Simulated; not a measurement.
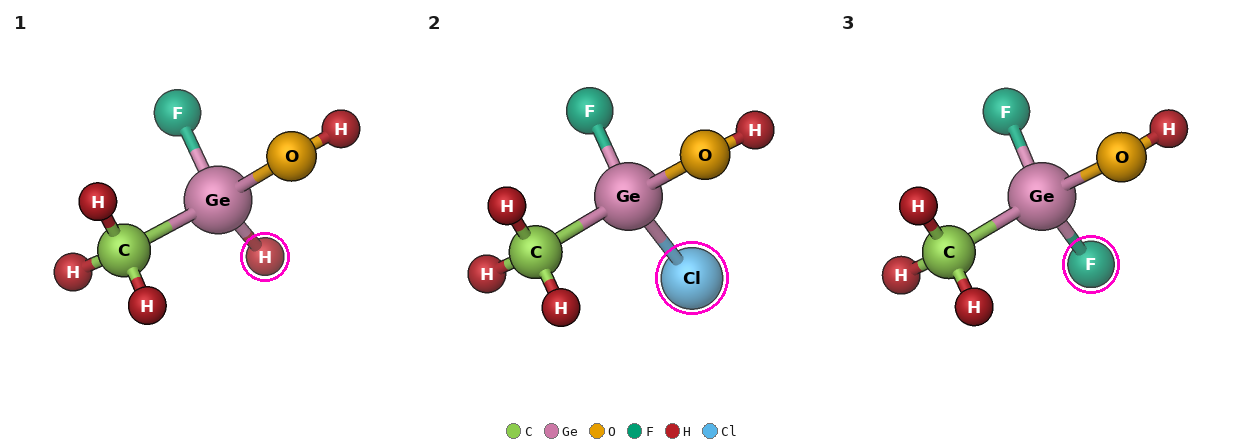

3 molecules with one skeleton, seen from the same side and at one scale; the atom that differs is circled. Charge 0, singlet. Computed geometries: PBE0-D4/def2-TZVP optimisations, one conformation each. Properties computed with an electronic-structure code.

One atom differs, called X below: H in panel 1, Cl in panel 2, F in panel 3. Their formulas are CH5FGeO (`[CH3][Ge@H]([OH])[F]`), CH4ClFGeO (`[CH3][Ge@]([OH])([F])[Cl]`), CH4F2GeO (`[CH3][Ge]([OH])([F])[F]`).

Question: Rank them by the HOMO energy (Kohn–Sham orbital), lowest first (ωB97M-V/def2-QZVPP).

Answer: 3 (F), 2 (Cl), 1 (H).

Question: Rank them by the HOMO–LUMO gap, lowest first (ωB97M-V/def2-QZVPP).

Answer: 2 (Cl), 1 (H), 3 (F).

Give the values. With PBE0-D4/def2-TZVP: length of X–Ge (Å), angle C–Ge–X (°). With ωB97M-V/def2-QZVPP: HOMO energy (Kohn–Sham orbital) (eV), HOMO–LUMO gap (eV). With ωB97M-V/def2-TZVPP: dipole moment (D).

```csv
quantity,1 (H),2 (Cl),3 (F)
length of X–Ge (Å),1.538,2.140,1.727
angle C–Ge–X (°),118.4,113.9,112.2
HOMO energy (Kohn–Sham orbital) (eV),−11.29,−11.60,−12.33
HOMO–LUMO gap (eV),12.99,12.78,13.50
dipole moment (D),1.89,1.72,1.95
```

Run times: 9 timed runs behind this (inputs of 9 atoms) took 7.5 to 38 s of wall time each (median 18 s), on 2 to 4 threads of AMD EPYC 7R13 or Arm Neoverse V1 (where recorded), plus one NVIDIA H100 GPU for 2 of the runs. Some hosts and some GPUs were shared with other jobs. The program was a development build.
